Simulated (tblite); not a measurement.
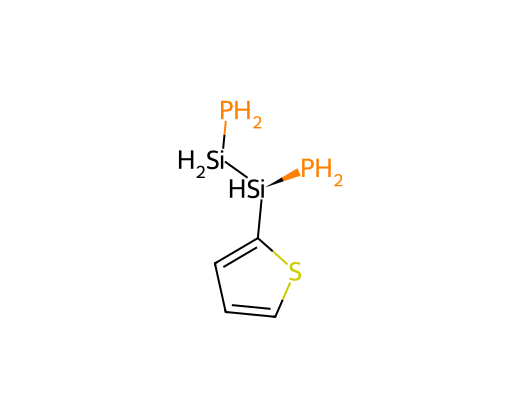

Simulated data, not a measurement (program: tblite).

### Write the SMILES.

P[SiH2][Si@@H](P)c1cccs1

### Give the formula, hydrogens included.

C4H10P2SSi2.

### An optimisation with GFN2-xTB gave a structure of which point group?

C1.
